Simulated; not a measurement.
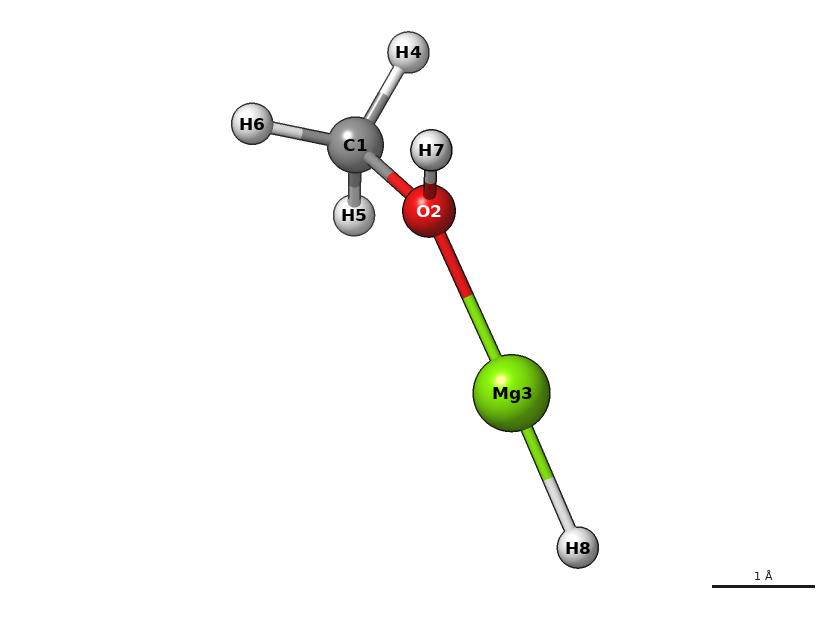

Numbered structure. Charge +1, singlet. The geometry was computed by an optimisation with PBE0-D4/def2-TZVP. No frequency run is at hand to confirm it as a minimum.

Which atoms are bonded, and how long are the bonds?

```tsv
bond	length (Å)
C1–O2	1.462
C1–H4	1.088
C1–H5	1.089
C1–H6	1.088
O2–Mg3	1.973
O2–H7	0.965
Mg3–H8	1.660
```

Time and hardware: the PBE0-D4/def2-TZVP relaxation behind this (8 atoms in its input) took 13 s of wall time on 2 threads of Intel Xeon Platinum 8488C. The host was shared, and the program was a development build.
